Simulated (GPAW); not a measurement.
# Where the electrons go in Ru

Ru (space group P6₃/mmc, No. 194), with a = 2.722 Å and c = 4.281 Å. Plotted is the PBE density from GPAW (a 450 eV cutoff and 10 × 10 × 6 k-points) minus the superposed densities of free spherical atoms, in a plane that holds the shortest Ru–Ru distance. The geometry is the one relaxed with PBE. Orange marks more electrons than in the free atoms, purple fewer; grey discs hide the 0.65 Å about each nucleus in or near the plane. Values under −0.18 e/Å³, found near nuclei, share the last colour.

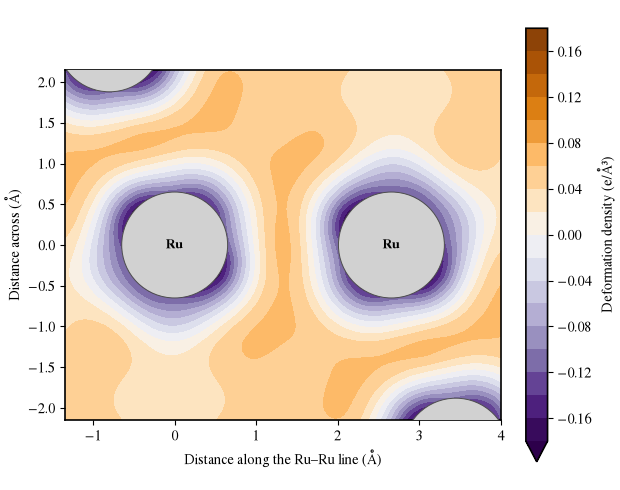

The two atoms are 2.66 Å apart, and the deformation density between them is highest about halfway, at 0.073 e/Å³.

Values given without a source come from calculations.

Measured cost: 8.6 s on 4 MPI ranks of Arm Neoverse V1, shared host (GPAW, SCF and density, PBE, Ru, 2 atoms, k-mesh 10×10×6, cutoff 450 eV).
